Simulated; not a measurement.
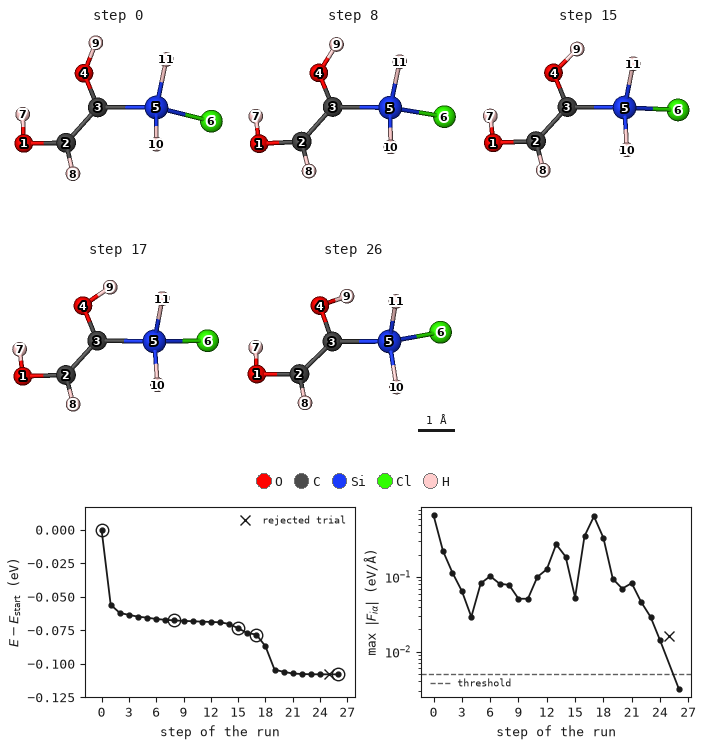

Frames of a relaxation of C$_{2}$H$_{5}$ClO$_{2}$Si, marked on the history of the run. The picture is a ball-and-stick view, seen at a tilt.

The start comes from PBE-D4/def2-SVP.

The calculation used an electronic-structure code, RKS PBE0-D4/def2-TZVP.

Input file:
```yaml
crystal:
  periodic: [false, false, false]
  atoms:
    - {symbol: O, position_ang: [0.716049, -2.167769, -1.127628]}
    - {symbol: C, position_ang: [0.811459, -0.871819, -0.772999]}
    - {symbol: C, position_ang: [-0.105776, -0.258085, 0.030969]}
    - {symbol: O, position_ang: [-1.194747, -1.061180, 0.386708]}
    - {symbol: Si, position_ang: [0.014451, 1.535936, 0.487679]}
    - {symbol: Cl, position_ang: [-1.408535, 2.727958, -0.482410]}
    - {symbol: H, position_ang: [-0.099613, -2.497580, -0.684862]}
    - {symbol: H, position_ang: [1.682134, -0.350980, -1.198553]}
    - {symbol: H, position_ang: [-1.480940, -0.830759, 1.288998]}
    - {symbol: H, position_ang: [1.388534, 2.022250, 0.133886]}
    - {symbol: H, position_ang: [-0.257815, 1.695028, 1.958913]}
basis:
  gaussian: {orbitals: def2-TZVP}
hamiltonian: {xc: pbe0, dispersion: d4}
relax: {f_tol: 0.005, max_steps: 150}
```

Command:
```bash
dft run in.yaml --threads 4 --pin off --events-out ev --progress --plain --max-ram 10444MiB
```

What happens along the run?

The atom that moves furthest after the best rigid fit is H9 (1.01 Å). By element the largest moves are H 1.01 Å, Cl 0.67 Å, O 0.17 Å, C 0.13 Å, Si 0.10 Å. Some distances before and after: C2–C3 1.365 → 1.339 Å, Si5–Cl6 2.094 → 2.071 Å, Si5–H10 1.500 → 1.480 Å, C2–H8 1.100 → 1.082 Å. Bond angles that change, for instance: C3–Si5–Cl6 113.1° → 107.0°, C3–Si5–H11 109.3° → 113.8°, C2–O1–H7 105.2° → 107.2°. Among other motions, groups turn about C3–O4 by about 75°, C3–Si5 by about 20°. Over 25 accepted moves (26 points after the start) the energy falls by 0.108 eV. Largest force component: 0.67 eV/Å at the start, 0.0032 eV/Å at the end. The line search rejected the trial step at point 25 of the run, counted from 0. From step 0 to 8: H9 moves most (0.22 Å), energy −0.068 eV. From step 8 to 15: H9 moves most (0.29 Å), energy −0.006 eV. From step 15 to 17: H9 moves most (0.20 Å), energy −0.005 eV. From step 17 to 26: H9 moves most (0.33 Å), energy −0.030 eV.

The PBE0-D4/def2-TZVP relaxation behind this (11 atoms in its input) took 2 min on 4 threads of Arm Neoverse V1. The host was shared, and the program was a development build.
